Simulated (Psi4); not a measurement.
**PBE0/cc-pVTZ run of MgHSCl (SMILES [SH][Mg][Cl])**

What is the vertical singlet–triplet gap of MgHSCl at PBE0/cc-pVTZ? 

Program for the calculation: Psi4 1.11.

1 further run of the same task is left out (set aside as unsound or not needed).

**1. The molecule**

MgHSCl: 4 atoms, total charge 0, spin state singlet. As SMILES, `[SH][Mg][Cl]`. The coordinates come from a PBE0-D4/def2-TZVP relaxation.

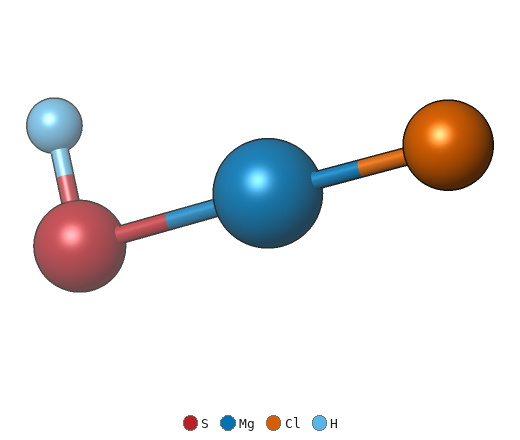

The structure, seen from a chosen angle (sulfur red, magnesium blue, chlorine orange, hydrogen blue).

**2. Energy and forces at PBE0/cc-pVTZ**

Input file job.inp:

```
memory 1600 MB

molecule {
  0 1
  S     -0.319800     1.572300    -0.514300
  Mg    -0.241400    -0.656200    -0.055400
  Cl    -0.189400    -2.791200     0.368500
  H      0.806300     1.814800     0.180700
  symmetry c1
}

set basis cc-pVTZ
set reference rks
set puream true
set e_convergence 1e-09
set d_convergence 1e-08
set scf_type pk
set dft_radial_points 99
set dft_spherical_points 590

E = gradient("pbe0")
```

Launch:

```
$ psi4 job.inp job.out -n 1
```

job.out:

```text
[...]
  Running in c1 symmetry.
[...]
  Nuclear repulsion =  137.084831854786188
[...]
  Multiplicity = 1
[...]
  Nalpha       = 23
  Nbeta        = 23
[...]
    Number of basis functions: 116
[...]
   @RKS iter   1: -1058.70345692031901   -3.63927e-01   4.51995e-03 DIIS/ADIIS
[...]
   @RKS iter  10: -1058.84284077629468   -3.34239e-11   9.30253e-09 DIIS
[...]
    Orbital Energies [Eh]
    ---------------------
    Doubly Occupied:
       1A   -101.697795     2A    -89.033543     3A    -46.993089
       4A     -9.502141     5A     -7.993109     6A     -7.233105
       7A     -7.230929     8A     -7.230877     9A     -5.929924
      10A     -5.926129    11A     -5.923554    12A     -3.205062
      13A     -1.930365    14A     -1.929614    15A     -1.923839
      16A     -0.801840    17A     -0.723981    18A     -0.411625
      19A     -0.368288    20A     -0.325681    21A     -0.325557
      22A     -0.311491    23A     -0.273220
[...]
  @RKS Final Energy: -1058.84284077629468
   => Energetics <=
    Nuclear Repulsion Energy =            137.0848318547861879
    One-Electron Energy =               -1739.7494617457953154
    Two-Electron Energy =                 597.0411001888395504
    DFT Exchange-Correlation Energy =     -53.2193110741250521
    Empirical Dispersion Energy =           0.0000000000000000
    VV10 Nonlocal Energy =                  0.0000000000000000
    Total Energy =                      -1058.8428407762946790
[...]
 Multipole Moments:
 ------------------------------------------------------------------------------------
     Multipole            Electronic (a.u.)      Nuclear  (a.u.)        Total (a.u.)
 ------------------------------------------------------------------------------------
 L = 1.  Multiply by 2.5417464519 to convert [e a0] to [Debye]
 Dipole X            :         -0.7201542            0.9322652            0.2121109
 Dipole Y            :         -4.0399511            4.3303694            0.2904183
 Dipole Z            :          0.2657891           -0.1790903            0.0866987
 Magnitude           :                                                    0.3699331
[...]
  -Total Gradient:
     Atom            X                  Y                   Z
    ------   -----------------  -----------------  -----------------
       1        0.000967196248    -0.000409388026     0.000707773712
       2       -0.000002786796    -0.000063362753     0.000013933513
       3       -0.000027762006     0.000625327979    -0.000134623213
       4       -0.000935063254    -0.000151935835    -0.000586171634
[...]
```

Run time: 69 s. Hardware: 1 thread of Intel Xeon 6975P-C (Granite Rapids), shared host; peak memory 1 GiB.

**3. The triplet**

Input file job.py:

```python
import psi4

psi4.set_memory('1600 MB')
psi4.set_num_threads(1)
psi4.set_output_file('output.dat', False)

m = psi4.geometry("""
0 3
S     -0.319800     1.572300    -0.514300
Mg    -0.241400    -0.656200    -0.055400
Cl    -0.189400    -2.791200     0.368500
H      0.806300     1.814800     0.180700
symmetry c1
no_reorient
no_com
""")

psi4.set_options({
    'basis': 'cc-pVTZ',
    'reference': 'uks',
    'puream': True,
    'e_convergence': 1e-09,
    'd_convergence': 1e-08,
    'scf_type': 'pk',
    'dft_radial_points': 99,
    'dft_spherical_points': 590,
    'maxiter': 200,
})

E = psi4.gradient("pbe0", molecule=m)
print('gradient / Eh bohr^-1')
print(E.np.round(6))
for k, v in sorted(psi4.core.scalar_variables().items()):
    print(f'{k:45s} {v:18.10f}')
```

Launch:

```
$ python job.py
```

output.dat:

```text
[...]
  Running in c1 symmetry.
[...]
  Nuclear repulsion =  137.084831854786188
[...]
  Multiplicity = 3
[...]
  Nalpha       = 24
  Nbeta        = 22
[...]
    Number of basis functions: 116
[...]
   @UKS iter   1: -1058.56993111152337   -2.30402e-01   3.86148e-03 ADIIS/DIIS
[...]
   @UKS iter  16: -1058.67836869620351   -1.90994e-11   4.46487e-09 DIIS
[...]
   @S^2 Observed:                2.005509531E+00
[...]
    Orbital Energies [Eh]
    ---------------------
    Alpha Occupied:
       1A   -101.665990     2A    -89.160314     3A    -46.972034
       4A     -9.470959     5A     -8.120314     6A     -7.201766
       7A     -7.200179     8A     -7.199573     9A     -6.064242
      10A     -6.052714    11A     -6.047312    12A     -3.184835
      13A     -1.907989    14A     -1.907645    15A     -1.905652
      16A     -0.851390    17A     -0.773166    18A     -0.508378
      19A     -0.422749    20A     -0.413625    21A     -0.337077
      22A     -0.297517    23A     -0.295991    24A     -0.137901
    Alpha Virtual:
      25A     -0.049264    26A     -0.037805    27A     -0.035092
[...]
  @UKS Final Energy: -1058.67836869620351
   => Energetics <=
    Nuclear Repulsion Energy =            137.0848318547861879
    One-Electron Energy =               -1738.4428372085633328
    Two-Electron Energy =                 595.8383436532595852
    DFT Exchange-Correlation Energy =     -53.1587069956859537
    Empirical Dispersion Energy =           0.0000000000000000
    VV10 Nonlocal Energy =                  0.0000000000000000
    Total Energy =                      -1058.6783686962035063
[...]
 Multipole Moments:
 ------------------------------------------------------------------------------------
     Multipole            Electronic (a.u.)      Nuclear  (a.u.)        Total (a.u.)
 ------------------------------------------------------------------------------------
 L = 1.  Multiply by 2.5417464519 to convert [e a0] to [Debye]
 Dipole X            :         19.7791840          -19.7043633            0.0748207
 Dipole Y            :         55.8390746          -53.5797828            2.2592918
 Dipole Z            :          4.2626542           -4.6268054           -0.3641513
 Magnitude           :                                                    2.2896733
[...]
  -Total Gradient:
     Atom            X                  Y                   Z
    ------   -----------------  -----------------  -----------------
       1        0.017823156602    -0.047331692475     0.020360590664
       2       -0.001580066772     0.039010189154    -0.008183916413
       3       -0.000112689755     0.012374531338    -0.002327372198
       4       -0.016129205759    -0.004054950587    -0.009848179874
[...]
```

Standard output:

```text
Memory set to   1.490 GiB by Python driver.
  Threads set to 1 by Python driver.
gradient / Eh bohr^-1
[[ 0.017823 -0.047332  0.020361]
 [-0.00158   0.03901  -0.008184]
 [-0.000113  0.012375 -0.002327]
 [-0.016129 -0.004055 -0.009848]]
CURRENT ENERGY                                  -1058.6783686962
CURRENT REFERENCE ENERGY                        -1058.6783686962
DD SOLVATION ENERGY                                 0.0000000000
DFT FUNCTIONAL TOTAL ENERGY                     -1058.6783686962
DFT TOTAL ENERGY                                -1058.6783686962
DFT VV10 ENERGY                                     0.0000000000
DFT XC ENERGY                                     -53.1587069957
GRID ELECTRONS ALPHA                               23.9999996711
GRID ELECTRONS BETA                                21.9999997730
GRID ELECTRONS TOTAL                               45.9999994441
NUCLEAR REPULSION ENERGY                          137.0848318548
ONE-ELECTRON ENERGY                             -1738.4428372086
PCM POLARIZATION ENERGY                             0.0000000000
PE ENERGY                                           0.0000000000
SCF ITERATION ENERGY                            -1058.6783686962
SCF ITERATIONS                                     16.0000000000
SCF TOTAL ENERGY                                -1058.6783686962
TWO-ELECTRON ENERGY                               595.8383436533
XC GRID RADIAL POINTS                              99.0000000000
XC GRID SPHERICAL POINTS                          590.0000000000
XC GRID TOTAL POINTS                           224621.0000000000
```

Run time: 83 s. Hardware: 1 thread of Intel Xeon 6975P-C (Granite Rapids), shared host; peak memory 1 GiB.

**4. What came out**

At PBE0/cc-pVTZ:

| quantity | value |
| --- | --- |
| singlet: total energy | -1058.84284 Eh |
| singlet: dipole moment | 0.94 D |
| singlet: HOMO energy | -7.43 eV |
| singlet: LUMO energy | -1.59 eV |
| singlet: HOMO–LUMO gap | 5.85 eV |
| singlet: largest force on an atom | 0.065 eV/Å |
| triplet: total energy | -1058.67837 Eh |
| triplet: dipole moment | 5.82 D |
| triplet: HOMO energy (highest over α and β) | -3.75 eV |
| triplet: ⟨S²⟩ | 2.006 |
| triplet: largest force on an atom | 2.804 eV/Å |
| vertical energy of the triplet above the singlet | 4.476 eV |

**Reading.** At this shape the triplet lies 4.48 eV (432 kJ/mol) above the singlet.
